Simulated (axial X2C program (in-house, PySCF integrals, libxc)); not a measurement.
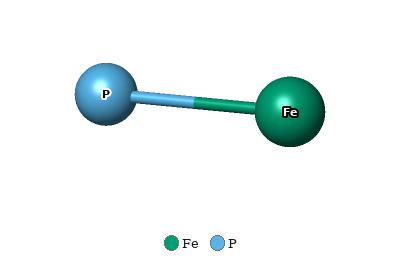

Fig. 1: The molecule at the reference distance of 2.190 Å.

## Run report: FeP⁺, relativistic diatomic calculation

FeP⁺. Level asked for: EOM-EE-CCSD, two-component X2C with atomic mean-field Coulomb and Gaunt terms, Fe dyall-acv3z, P dyall-av3z (cores contracted) (axial X2C program (in-house, PySCF integrals, libxc)).

## The input
```
{"zs": [26, 15], "q": 1, "bas": ["dyall-acv3z", "dyall-av3z"], "r0": 2.11, "eom": "ee", "thr": -2.0, "nmax": 88}
```

The line is the task of a batch: nuclear charges, charge, bases, a first guess of the distance and further settings. This report covers the levels named above. The log is that of the reference distance.

Hardware: 1 thread of Arm Neoverse N1, 16 GiB of memory available, shared host.

The run was one of a batch that the task file lists, launched with:
```bash
python <driver script> task.json out
```

## Output
```
two-component X2C + atomic mean field  HF
basis functions 186  fitting functions 991  grid points 5078
iter        total energy     max residual
   1      -1611.956690845     2.16e-01
   2      -1612.040037874     5.72e-02
   3      -1612.042648184     2.44e-01
   4      -1612.092004157     3.09e-02
   5      -1612.097605480     1.05e-02
   6      -1612.103829765     2.39e-02
   7      -1612.106332415     1.67e-02
   8      -1612.109039266     4.61e-03
   9      -1612.109795276     5.13e-03
  10      -1612.110075199     3.58e-03
  11      -1612.110165122     9.64e-04
  12      -1612.110216710     1.06e-03
  13      -1612.110253552     1.69e-03
  14      -1612.110281625     1.23e-03
  15      -1612.110294992     3.33e-04
  16      -1612.110299728     2.52e-04
  17      -1612.110302088     3.05e-04
  18      -1612.110304230     2.25e-04
  19      -1612.110305605     1.03e-04
  20      -1612.110306046     3.72e-05
  21      -1612.110306109     1.62e-05
  22      -1612.110306116     4.69e-06
  23      -1612.110306117     1.60e-06
converged
one-electron -2405.86308473  Coulomb 777.26157221  exact exchange -77.35174476  xc functional 0.00000000  nuclear repulsion 94.23703756  atomic mean-field constant -0.39408639
correlated 12  virtual 286  natural virtual 88  E(MP2) -0.330072377  MP2 remainder -0.073235075
iter   CCSD correlation   residual
   1     -0.274757238   2.07e-01
   2     -0.290561270   1.45e-01
   3     -0.306611070   1.15e-01
   4     -0.316216725   8.90e-02
   5     -0.327123948   7.03e-02
   6     -0.334782360   5.20e-02
   7     -0.338772939   3.91e-02
   8     -0.342797083   3.20e-02
   9     -0.345180962   2.59e-02
  10     -0.348495777   2.07e-02
  11     -0.349591431   1.63e-02
  12     -0.351208992   1.30e-02
  13     -0.351989754   1.07e-02
  14     -0.352330731   9.35e-03
  15     -0.352731168   8.07e-03
  16     -0.352936530   6.82e-03
  17     -0.353182448   5.72e-03
  18     -0.353385704   4.90e-03
  19     -0.353530774   4.26e-03
  20     -0.353692264   3.75e-03
  21     -0.353793957   3.18e-03
  22     -0.353893800   2.69e-03
  23     -0.353934598   2.26e-03
  24     -0.353967667   1.94e-03
  25     -0.353985910   1.68e-03
  26     -0.354019113   1.40e-03
  27     -0.354029655   1.12e-03
  28     -0.354049026   9.79e-04
  29     -0.354052756   7.89e-04
  30     -0.354053489   6.57e-04
  31     -0.354046401   5.60e-04
  32     -0.354041312   4.63e-04
  33     -0.354035744   3.93e-04
  34     -0.354034689   3.21e-04
  35     -0.354034594   2.72e-04
  36     -0.354035741   2.45e-04
  37     -0.354034096   2.18e-04
  38     -0.354032716   1.99e-04
  39     -0.354028645   1.82e-04
  40     -0.354025133   1.63e-04
  41     -0.354021032   1.48e-04
  42     -0.354017651   1.33e-04
  43     -0.354014325   1.19e-04
  44     -0.354011314   1.06e-04
  45     -0.354007842   9.54e-05
  46     -0.354004661   8.55e-05
  47     -0.354000717   7.71e-05
  48     -0.353997437   6.83e-05
  49     -0.353994339   6.10e-05
  50     -0.353991137   5.34e-05
  51     -0.353988287   4.50e-05
  52     -0.353986755   3.58e-05
  53     -0.353985307   3.08e-05
  54     -0.353984825   2.48e-05
  55     -0.353984382   2.13e-05
  56     -0.353984330   1.81e-05
  57     -0.353984268   1.56e-05
  58     -0.353984243   1.35e-05
  59     -0.353984274   1.21e-05
  60     -0.353984372   1.10e-05
  61     -0.353984609   1.04e-05
  62     -0.353984962   9.50e-06
  63     -0.353985310   8.70e-06
  64     -0.353985781   7.92e-06
  65     -0.353986179   7.00e-06
  66     -0.353986521   6.19e-06
  67     -0.353986819   5.43e-06
  68     -0.353987119   4.73e-06
  69     -0.353987460   3.86e-06
  70     -0.353987704   2.82e-06
(T) None  T1 0.1497  D1 0.2716  max T2 0.268
```

## Outcome

- outcome: not converged in a step after the SCF shown
- wall time: 37 s
- peak memory: 0.69 GiB

## What went wrong

The SCF whose log is shown converged, but the driver noted: CCSD of the reference did not converge. The run therefore gave no full result. Caveats: CCSD of the reference did not converge.
